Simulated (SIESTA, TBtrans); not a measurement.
**9 atomic layers of AlP(001), P-terminated, between Pt(100) leads (relaxed at zero bias, lead layers held): electron transport**

Aim: how much does the transmission of 9 atomic layers of AlP(001), P-terminated, between Pt(100) leads (relaxed at zero bias, lead layers held) hang on the level of theory, and what does each level cost? The current runs along the third cell vector; the first and last atoms are layers of the leads.

Method: PBE, numerical atomic orbitals (DZP), PseudoDojo norm-conserving files converted to PSML; other levels are named step by step, in the first sound run; inputs show where later runs differ, in SIESTA 5.4.2 and TBtrans 5.4.2.

## (1) Set-up

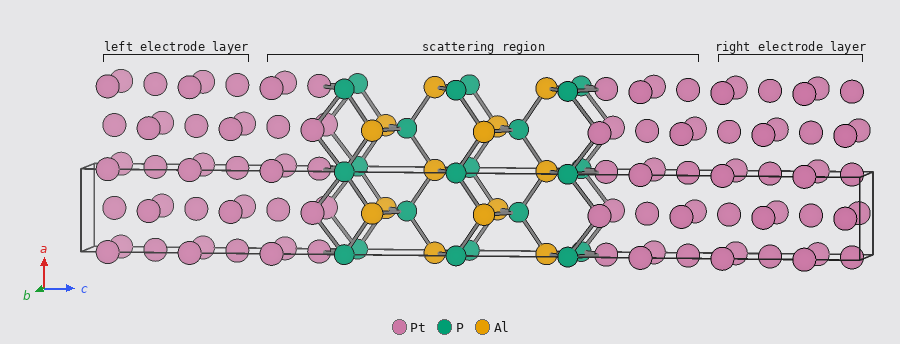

The starting structure, seen from the side, with the c axis across the page (platinum pink, phosphorus teal, aluminium orange). 2×1×1 cells are drawn. Some periodic images of atoms are drawn too.

The cell holds 35 atoms: 26 Pt, 5 P and 4 Al. Cell: a = 3.970 Å, b = 3.970 Å, c = 37.724 Å, α = 90.0°, β = 90.0°, γ = 90.0°. Regions: left electrode layer, 8 atoms (8 Pt); scattering region, 19 atoms (10 Pt, 5 P and 4 Al); right electrode layer, 8 atoms (8 Pt). The structure's axis is c.

## (2) Relaxation with the leads held

The cell was put together by a script, and a conductance hangs on how the channel binds, so the channel relaxes first, in a cell of fixed length. The input lists the atoms that are held; the electrode layers are among them, since they must match the electrode run.

File RELAX.fdf:

```
SystemLabel RELAX
NumberOfAtoms 35
NumberOfSpecies 3
%block ChemicalSpeciesLabel
  1 78 Pt
  2 15 P
  3 13 Al
%endblock ChemicalSpeciesLabel
LatticeConstant 1.0 Ang
%block LatticeVectors
  3.970000 0.000000 0.000000
  0.000000 3.970000 0.000000
  0.000000 0.000000 37.724407
%endblock LatticeVectors
AtomicCoordinatesFormat Ang
%block AtomicCoordinatesAndAtomicSpecies
  0.000000 0.000000 0.992500 1
  1.985000 1.985000 0.992500 1
  1.985000 0.000000 2.977500 1
  0.000000 1.985000 2.977500 1
  0.000000 0.000000 4.962500 1
  1.985000 1.985000 4.962500 1
  1.985000 0.000000 6.947500 1
  0.000000 1.985000 6.947500 1
  0.000000 0.000000 8.932500 1
  1.985000 1.985000 8.932500 1
  1.985000 0.000000 10.917500 1
  0.000000 1.985000 10.917500 1
  0.000000 0.000000 12.453688 2
  1.985000 0.000000 13.807692 3
  1.985000 1.985000 15.161696 2
  0.000000 1.985000 16.515700 3
  0.000000 0.000000 17.869703 2
  1.985000 0.000000 19.223707 3
  1.985000 1.985000 20.577711 2
  0.000000 1.985000 21.931715 3
  0.000000 0.000000 23.285718 2
  1.985000 0.000000 24.821907 1
  0.000000 1.985000 24.821907 1
  0.000000 0.000000 26.806907 1
  1.985000 1.985000 26.806907 1
  1.985000 0.000000 28.791907 1
  0.000000 1.985000 28.791907 1
  0.000000 0.000000 30.776907 1
  1.985000 1.985000 30.776907 1
  1.985000 0.000000 32.761907 1
  0.000000 1.985000 32.761907 1
  0.000000 0.000000 34.746907 1
  1.985000 1.985000 34.746907 1
  1.985000 0.000000 36.731907 1
  0.000000 1.985000 36.731907 1
%endblock AtomicCoordinatesAndAtomicSpecies
XC.Functional GGA
XC.Authors PBE
PAO.BasisSize DZP
PAO.EnergyShift 0.01 Ry
PAO.SplitNorm 0.15
Mesh.Cutoff 200 Ry
ElectronicTemperature 1200 K
Spin non-polarized
MaxSCFIterations 100
SCF.MustConverge false
SCF.DM.Tolerance 0.001
SCF.H.Tolerance 0.01 eV
SCF.Mixer.Method Pulay
SCF.Mixer.Weight 0.1
SCF.Mixer.History 8
WriteMullikenPop 1
%block kgrid.MonkhorstPack
  4 0 0 0.0
  0 4 0 0.0
  0 0 1 0.0
%endblock kgrid.MonkhorstPack
Diag.ParallelOverK true
MD.TypeOfRun Broyden
MD.Steps 14
MD.MaxForceTol 0.1 eV/Ang
MD.MaxDispl 0.15 Ang
Geometry.Must.Converge false
WriteForces true
WriteMDXmol true
%block Geometry.Constraints
  atom [1 -- 8]
  atom [28 -- 35]
%endblock Geometry.Constraints
```

Command:

```console
$ OMP_NUM_THREADS=1 mpirun -n 4 siesta RELAX.fdf > relax.out
```

What it wrote:

```text
[set-up: chosen lines alone; mixer, timer, moment and ruler lines and repeats of a warning are left out throughout]
                           *  WELCOME TO SIESTA  *
reinit: Reading from file RELAX.fdf
reinit: System Label: RELAX
Semicore shell(s) with  8 electrons included in the valence for Pt
%block PAO.Basis                 # Define Basis set
# WARNING: This information might be incomplete!
Pt                    5                    # Species label, number of l-shells
 n=5   0   1                         # n, l, Nzeta
   2.496
   1.000
 n=6   0   2                         # n, l, Nzeta
   6.393      4.658
   1.000      1.000
 n=5   1   1                         # n, l, Nzeta
   2.949
   1.000
 n=6   1   1                         # n, l, Nzeta
   6.393
   1.000
 n=5   2   2                         # n, l, Nzeta
   4.859      3.270
   1.000      1.000
P                     2                    # Species label, number of l-shells
 n=3   0   2                         # n, l, Nzeta
   4.859      3.414
   1.000      1.000
 n=3   1   2 P   1                   # n, l, Nzeta, Polarization, NzetaPol
   6.081      4.321
   1.000      1.000
Al                    2                    # Species label, number of l-shells
 n=3   0   2                         # n, l, Nzeta
   6.130      4.449
   1.000      1.000
 n=3   1   2 P   1                   # n, l, Nzeta, Polarization, NzetaPol
   7.969      5.883
   1.000      1.000
%endblock PAO.Basis
siesta: System type = bulk
initatomlists: Number of atoms, orbitals, and projectors:     35   611   994
redata: Spin configuration                          = none
redata: Mesh Cutoff                                 =   200.0000 Ry
redata: Max. number of SCF Iter                     =      100
Total number of electrons:   505.000000
siesta: k-grid: Number of k-points = 11
  [ 1 -- 8 ]
  [ 28 -- 35 ]
                        Begin Broyden opt. move =      0
Attempting to read DM from file... Failed...
InitMesh: MESH = 36 x 36 x 324 = 419904
InitMesh: Mesh cutoff (required, used) =   200.000   203.867 Ry
[...]
iscf     Eharris(eV)        E_KS(eV)     FreeEng(eV)     dDmax    Ef(eV) dHmax(eV)
   scf:    1   -76592.700178   -87912.744150   -87914.277831  1.000449 -0.005194530.675130
   scf:    2   695014.504974   149655.917861   149655.637656 53.791750-11.727280**********
   scf:    3   -58346.451189   -79422.080562   -79422.613388 54.193799 -2.033098599.129901
   scf:    4   -77596.100495   -84276.894488   -84277.425904 13.860383 -2.324809708.645480
   scf:    5   -96435.240043   -92227.740527   -92229.075210  0.396017 -2.127396251.221404
   scf:    6   -93159.472746   -93461.803407   -93463.153448  0.302640 -1.830083 61.627643
   scf:    7   -93210.545284   -93399.286968   -93400.655438  0.100473 -1.732544 93.304571
   scf:    8   -91266.762554   -92967.433332   -92968.601833  0.514656 -1.830142159.581144
   scf:    9   -93573.014704   -93470.955877   -93472.504519  0.185765 -1.779523 38.485215
   scf:   10   -93541.413845   -93548.825936   -93550.278897  0.208236 -1.948662  7.631857
   scf:   11   -91819.118711   -92981.978554   -92983.107068  0.455864 -2.286488183.260185
   scf:   12   -93641.079729   -93550.242956   -93551.780802  0.292709 -2.300071 22.031155
[... 110 or more further cycles, with the geometry moves between them ...]
   scf:    8   -93565.463191   -93561.082490   -93562.596407  0.066736 -2.668676  5.462227
   scf:    9   -93554.032304   -93558.857108   -93560.360101  0.028506 -2.675375 11.448723
   scf:   10   -93551.545699   -93560.088035   -93561.597166  0.036324 -2.661665  9.641129
   scf:   11   -93557.589927   -93561.277178   -93562.776807  0.030872 -2.664735  6.075949
   scf:   12   -93559.770282   -93561.580373   -93563.089176  0.020114 -2.656363  5.018673
   scf:   13   -93562.048437   -93562.001005   -93563.509161  0.007554 -2.655979  0.342972
   scf:   14   -93561.991522   -93562.002379   -93563.509664  0.002276 -2.655897  0.447267
   scf:   15   -93562.004515   -93562.004925   -93563.512751  0.000909 -2.655322  0.023416
   scf:   16   -93562.004864   -93562.004972   -93563.512725  0.000153 -2.655447  0.055015
   scf:   17   -93562.004925   -93562.004988   -93563.512757  0.000154 -2.655409  0.043379
   scf:   18   -93562.004908   -93562.004959   -93563.512795  0.000091 -2.655275  0.021025
   scf:   19   -93562.004926   -93562.004946   -93563.512813  0.000209 -2.655142  0.005451
SCF Convergence by DM+H criterion
max |DM_out - DM_in|         :     0.0002091757
max |H_out - H_in|      (eV) :     0.0054514546
SCF cycle converged after 19 iterations
[...]
siesta: E_KS(eV) =           -93562.0049
[...]
Max    0.066788    constrained
[...]
outcoor: Relaxed atomic coordinates (Ang):
[...]
siesta: Final energy (eV):
siesta:  Band Struct. =  -15790.869498
siesta:       Kinetic =   26769.052767
siesta:       Hartree =  286619.345673
siesta:         Edftu =       0.000000
siesta:       Eso     =       0.000000
siesta:    Ext. field =       0.000000
siesta:         Exch. =  -16134.749427
siesta:         Corr. =   -1065.807261
siesta:     Bulk bias =       0.000000
siesta:   Exch.-corr. =  -17200.556688
siesta:  Ion-electron = -603331.600810
siesta:       Ion-ion =  213581.754113
siesta:       Ekinion =       0.000000
siesta: D3 dispersion =       0.000000
siesta:         Total =  -93562.004946
siesta:         Fermi =      -2.655142
[...]
WARNING: BASIS_ENTHALPY and BASIS_HARRIS_ENTHALPY files are deprecated. They will be removed in future releases.
[...]
Job completed
Job completed
```

Elapsed: 9.4 min, on 4 MPI ranks of Arm Neoverse V1, shared host; peak memory 1.3 GiB.

Relaxation path:

| step | energy less that of the first step (eV) |
| --- | --- |
| 1 | 0.0000 |
| 2 | -0.1761 |
| 3 | -0.3404 |
| 4 | -0.3610 |
| 5 | -0.3700 |

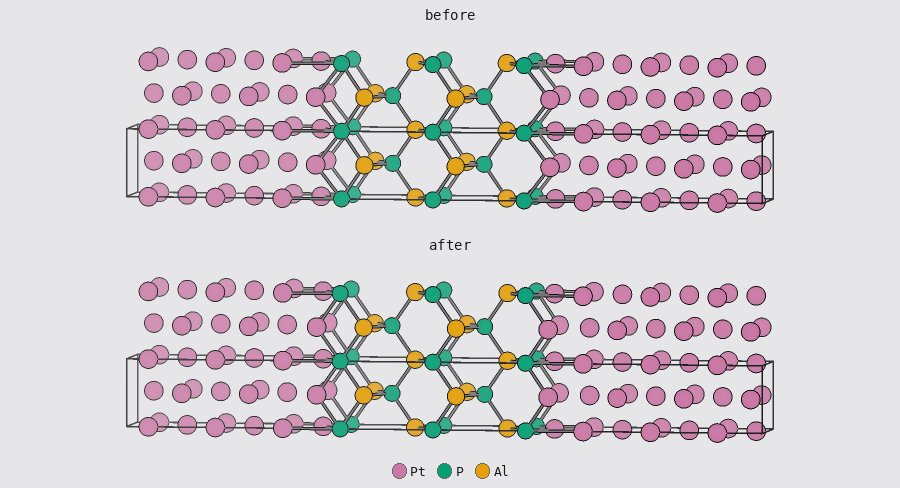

The structure before and after the relaxation, drawn at the same scale.

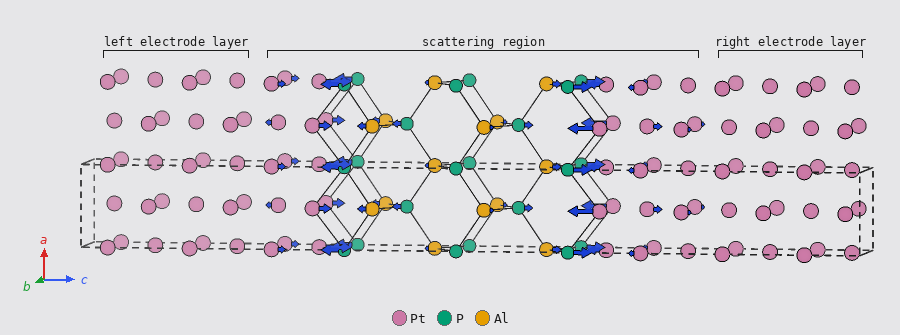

Displacements in the relaxation, exaggerated; the longest in the cell stands for 0.12 Å. 2×1×1 cells are drawn. Some periodic images of atoms are drawn too.

The atoms that moved most (Å):

| atom | dx | dy | dz | length |
| --- | --- | --- | --- | --- |
| Pt12 | 0.000 | 0.000 | 0.118 | 0.118 |
| Pt22 | 0.000 | 0.000 | -0.114 | 0.114 |
| P21 | 0.000 | 0.000 | 0.084 | 0.084 |
| P13 | 0.000 | 0.000 | -0.082 | 0.082 |
| Pt11 | 0.000 | 0.000 | 0.058 | 0.058 |
| Pt23 | 0.000 | 0.000 | -0.055 | 0.055 |
| Al20 | 0.000 | 0.000 | 0.041 | 0.041 |
| Al14 | 0.000 | 0.000 | -0.041 | 0.041 |

Final coordinates:

```xyz
35
Lattice="3.9700 0.0000 0.0000 0.0000 3.9700 0.0000 0.0000 0.0000 37.7244" Properties=species:S:1:pos:R:3 pbc="T T T"
Pt    0.0000    0.0000    0.9925
Pt    1.9850    1.9850    0.9925
Pt    1.9850    0.0000    2.9775
Pt    0.0000    1.9850    2.9775
Pt    0.0000    0.0000    4.9625
Pt    1.9850    1.9850    4.9625
Pt    1.9850    0.0000    6.9475
Pt    0.0000    1.9850    6.9475
Pt    0.0000    0.0000    8.9690
Pt    1.9850    1.9850    8.9029
Pt    1.9850    0.0000   10.9756
Pt    0.0000    1.9850   11.0358
P     0.0000    0.0000   12.3719
Al    1.9850    0.0000   13.7666
P     1.9850    1.9850   15.1208
Al    0.0000    1.9850   16.4971
P     0.0000    0.0000   17.8697
Al    1.9850    0.0000   19.2422
P     1.9850    1.9850   20.6186
Al    0.0000    1.9850   21.9731
P     0.0000    0.0000   23.3694
Pt    1.9850    0.0000   24.7075
Pt    0.0000    1.9850   24.7673
Pt    0.0000    0.0000   26.7795
Pt    1.9850    1.9850   26.8476
Pt    1.9850    0.0000   28.8095
Pt    0.0000    1.9850   28.7950
Pt    0.0000    0.0000   30.7769
Pt    1.9850    1.9850   30.7769
Pt    1.9850    0.0000   32.7619
Pt    0.0000    1.9850   32.7619
Pt    0.0000    0.0000   34.7469
Pt    1.9850    1.9850   34.7469
Pt    1.9850    0.0000   36.7319
Pt    0.0000    1.9850   36.7319
```

This step gave:

- free energy: -93563.5128 eV
- Fermi energy: -2.655 eV
- orbitals: 611
- largest force component on a free atom: 0.06679 eV/Å
- geometry steps: 6

The path lists 5 of the run's 6 geometries; the energy of the last one is missing from the table. From the first geometry to the last the energy changes by -0.377 eV.

## (3) Bulk run of the lead

This step: PBE, numerical atomic orbitals (DZP), PseudoDojo norm-conserving files converted to PSML; periodic bulk run (SIESTA 5.4.2).

System of this step: principal layer of the lead. The cell holds 8 atoms: 8 Pt. Its edges and angles: a = 3.970 Å, b = 3.970 Å, c = 7.940 Å, α = 90.0°, β = 90.0°, γ = 90.0°. The structure's axis is c.

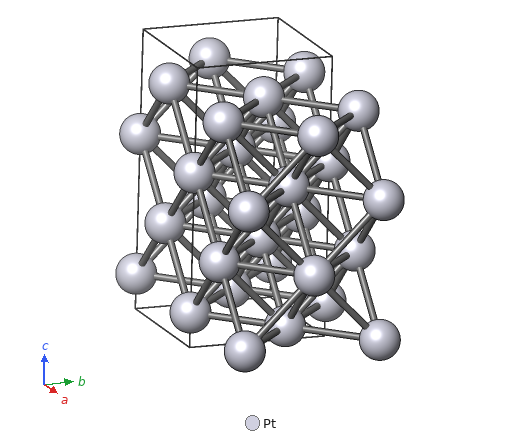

The cell of this step (platinum light grey). 2×1×1 cells are drawn. Some periodic images of atoms are drawn too.

First the electrode alone: a periodic run of one principal layer, saved for the self-energies. Its Fermi level is the reference for all that follows.

File ELEC.fdf:

```
SystemLabel ELEC
NumberOfAtoms 8
NumberOfSpecies 3
%block ChemicalSpeciesLabel
  1 78 Pt
  2 15 P
  3 13 Al
%endblock ChemicalSpeciesLabel
LatticeConstant 1.0 Ang
%block LatticeVectors
  3.970000 0.000000 0.000000
  0.000000 3.970000 0.000000
  0.000000 0.000000 7.940000
%endblock LatticeVectors
AtomicCoordinatesFormat Ang
%block AtomicCoordinatesAndAtomicSpecies
  0.000000 0.000000 0.992500 1
  1.985000 1.985000 0.992500 1
  1.985000 0.000000 2.977500 1
  0.000000 1.985000 2.977500 1
  0.000000 0.000000 4.962500 1
  1.985000 1.985000 4.962500 1
  1.985000 0.000000 6.947500 1
  0.000000 1.985000 6.947500 1
%endblock AtomicCoordinatesAndAtomicSpecies
XC.Functional GGA
XC.Authors PBE
PAO.BasisSize DZP
PAO.EnergyShift 0.01 Ry
PAO.SplitNorm 0.15
Mesh.Cutoff 300 Ry
ElectronicTemperature 300 K
Spin non-polarized
MaxSCFIterations 200
SCF.MustConverge true
SCF.DM.Tolerance 0.0001
SCF.H.Tolerance 0.001 eV
SCF.Mixer.Method Pulay
SCF.Mixer.Weight 0.05
SCF.Mixer.History 10
WriteMullikenPop 1
%block kgrid.MonkhorstPack
  8 0 0 0.0
  0 8 0 0.0
  0 0 12 0.0
%endblock kgrid.MonkhorstPack
Diag.ParallelOverK true
TS.HS.Save true
TS.DE.Save true
```

Command:

```console
$ OMP_NUM_THREADS=1 mpirun -n 4 siesta ELEC.fdf > periodic.lead.out
```

What it wrote:

```text
[set-up: chosen lines alone; mixer, timer, moment and ruler lines and repeats of a warning are left out throughout]
                           *  WELCOME TO SIESTA  *
reinit: Reading from file ELEC.fdf
reinit: System Label: ELEC
Semicore shell(s) with  8 electrons included in the valence for Pt
%block PAO.Basis                 # Define Basis set
# WARNING: This information might be incomplete!
Pt                    5                    # Species label, number of l-shells
 n=5   0   1                         # n, l, Nzeta
   2.496
   1.000
 n=6   0   2                         # n, l, Nzeta
   6.393      4.658
   1.000      1.000
 n=5   1   1                         # n, l, Nzeta
   2.949
   1.000
 n=6   1   1                         # n, l, Nzeta
   6.393
   1.000
 n=5   2   2                         # n, l, Nzeta
   4.859      3.270
   1.000      1.000
P                     2                    # Species label, number of l-shells
 n=3   0   2                         # n, l, Nzeta
   4.859      3.414
   1.000      1.000
 n=3   1   2 P   1                   # n, l, Nzeta, Polarization, NzetaPol
   6.081      4.321
   1.000      1.000
Al                    2                    # Species label, number of l-shells
 n=3   0   2                         # n, l, Nzeta
   6.130      4.449
   1.000      1.000
 n=3   1   2 P   1                   # n, l, Nzeta, Polarization, NzetaPol
   7.969      5.883
   1.000      1.000
%endblock PAO.Basis
siesta: System type = bulk
initatomlists: Number of atoms, orbitals, and projectors:      8   152   256
redata: Spin configuration                          = none
redata: Mesh Cutoff                                 =   300.0000 Ry
redata: Max. number of SCF Iter                     =      200
Total number of electrons:   144.000000
siesta: k-grid: Number of k-points = 424
Attempting to read DM from file... Failed...
InitMesh: MESH = 48 x 48 x 90 = 207360
InitMesh: Mesh cutoff (required, used) =   300.000   355.096 Ry
[...]
iscf     Eharris(eV)        E_KS(eV)     FreeEng(eV)     dDmax    Ef(eV) dHmax(eV)
   scf:    1   -28371.127373   -28402.120645   -28402.149347  1.024533  0.466691  9.488851
   scf:    2   -28409.007988   -28405.614736   -28405.644278  0.077536  0.211273  8.510720
   scf:    3   -28426.274392   -28419.865586   -28419.902505  0.588561 -2.044163  0.101860
   scf:    4   -28419.871325   -28419.872344   -28419.909075  0.014690 -1.982768  0.155258
   scf:    5   -28419.874592   -28419.873744   -28419.911260  0.011533 -2.054573  0.011317
   scf:    6   -28419.873745   -28419.873745   -28419.911264  0.000118 -2.055221  0.009503
   scf:    7   -28419.873738   -28419.873744   -28419.911273  0.000676 -2.060501  0.000355
mix: Pulay -- inversion failed, > SVD [rank/size] 3 / 6
   scf:    8   -28419.873744   -28419.873744   -28419.911273  0.000019 -2.060435  0.000077
SCF Convergence by DM+H criterion
max |DM_out - DM_in|         :     0.0000192685
max |H_out - H_in|      (eV) :     0.0000774598
SCF cycle converged after 8 iterations
[...]
siesta: E_KS(eV) =           -28419.8737
[...]
Max    0.005025    constrained
[...]
siesta: Final energy (eV):
siesta:  Band Struct. =   -4672.665857
siesta:       Kinetic =    8100.713363
siesta:       Hartree =    4254.473955
siesta:         Edftu =       0.000000
siesta:       Eso     =       0.000000
siesta:    Ext. field =       0.000000
siesta:         Exch. =   -4855.865259
siesta:         Corr. =    -313.940213
siesta:     Bulk bias =       0.000000
siesta:   Exch.-corr. =   -5169.805471
siesta:  Ion-electron =  -17576.542011
siesta:       Ion-ion =  -18028.713579
siesta:       Ekinion =       0.000000
siesta: D3 dispersion =       0.000000
siesta:         Total =  -28419.873744
siesta:         Fermi =      -2.060435
[...]
WARNING: BASIS_ENTHALPY and BASIS_HARRIS_ENTHALPY files are deprecated. They will be removed in future releases.
[...]
Mulliken Atomic Populations:
Atom #   charge [q] valence [e]  Species
     1     0.000000   18.000000  Pt
     2    -0.000000   18.000000  Pt
     3     0.000000   18.000000  Pt
     4    -0.000000   18.000000  Pt
     5     0.000000   18.000000  Pt
     6    -0.000000   18.000000  Pt
     7     0.000000   18.000000  Pt
     8    -0.000000   18.000000  Pt
--------------------
 Total     0.000000
[...]
Job completed
Job completed
```

It took 25 s on 4 MPI ranks; peak memory 0.82 GiB.

This step gave:

```
free energy                                    : -28419.9113 eV
Fermi energy                                   : -2.060 eV
orbitals                                       : 152
largest coupling past the next principal layer : 0 eV
```

SIESTA lists orbital radii in bohr. The longest on the lead's atoms, 6.39 bohr, is 3.38 Å, so two such orbitals overlap up to 6.77 Å; the nearest atoms of layers two apart are 10.12 Å apart. The projectors of the pseudopotentials let the Hamiltonian reach a little farther than the overlap.

The open system couples each principal layer to its neighbours alone. The stored Hamiltonian has no element past the next layer.

(Continued in part 2 of 3.)

[Logs are printed without paths, hosts, clocks, repeated set-up lines and the standing remarks that a program may print on its own settings, such as how far it seeks lower states.]

[Hosts, paths, dates, database ids (printed as entryN), source tags and the programs' standing remarks are cut or masked in the printed files.]

[The hand estimate by Mott's formula is printed only where it lies within 25 % of the full integral.]
